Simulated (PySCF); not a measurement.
# C3H7FOSi (SMILES C/C(F)=C\O[SiH3]): what the fields show

The calculation's input:

```
{"job": {"kind": "nmr", "xc": "PBE0", "basis": "pcSseg-1"}, "charge": 0, "multiplicity": 1}
C      2.187703    -0.020243     0.104772
C      1.110114    -0.915208    -0.371940
F      1.520584    -2.141818    -0.730031
C     -0.191208    -0.633495    -0.486880
O     -0.686392     0.594992    -0.186292
Si    -2.268505     0.892563     0.280279
H      1.772348     0.961032     0.364734
H      2.956011     0.109799    -0.674573
H      2.685908    -0.447722     0.990223
H     -0.882299    -1.396846    -0.864750
H     -2.534025     0.357967     1.649590
H     -3.206261     0.239665    -0.683519
H     -2.423509     2.369547     0.255323
```

Run with:

```sh
OMP_NUM_THREADS=1 python probes_run.py task.json out
```

Geometry: PBE0-D3(BJ)/def2-SVP.

Theory: PBE0/pcSseg-1, SCF density, gas phase, non-relativistic (PySCF 2.14.0).

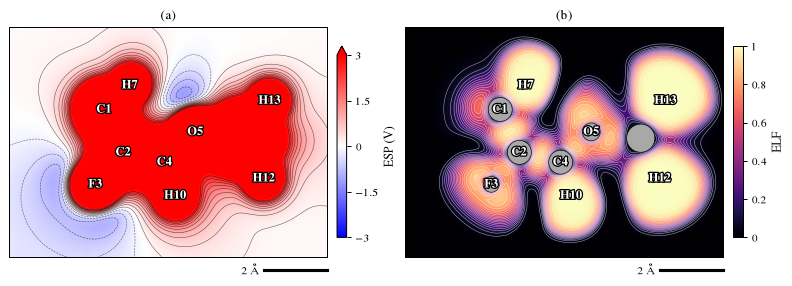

Figure 1. (a) molecular electrostatic potential; (b) ELF on the plane of atoms F3, C2 and C4. Grey discs cover the atomic cores in the ELF map.

Describe what can be read from this map.

Answer. Atoms in the plane: C, F, O and H.
C–C (1.34 Å): the ELF peaks at about 0.95 between the atoms; a short, multiple covalent bond.
C–F (1.34 Å): the ELF peaks at about 0.85 between the atoms; a polar covalent bond.
C–O (1.36 Å): the ELF peaks at about 0.90 between the atoms: a polar covalent bond.
C–H (1.10 Å): the ELF climbs to about 1 towards the hydrogen, as it does in any bond to H: a covalent bond by its length.
C–C (1.48 Å): the ELF peaks at about 0.95 between the atoms (localised, covalent bonding).
The ELF also peaks beside F3 and O5, away from the bonds: lone-pair regions.
In this plane, outside the dense part of the molecule, the potential is most negative (−1.1 V) near O5.

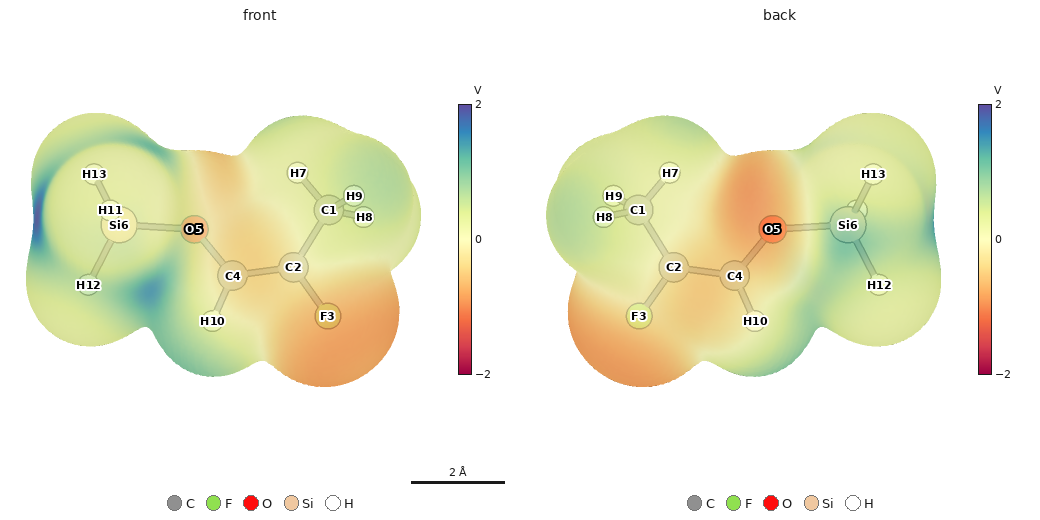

Figure 2. The electrostatic potential painted on the density surface at 0.002 e/bohr³, seen from the front and from behind; red is negative and blue positive.

Describe the electrostatic potential map.

Answer. The most negative region (about −0.9 V) lies over O5, the most positive (about +1.7 V) over Si6.

Time and hardware: the PBE0/pcSseg-1 NMR shielding run behind this (13 atoms in its input) took 19 s of wall time on one thread of Arm Neoverse V1, with a peak memory of 0.78 GiB. The host was shared, so the time is rough.
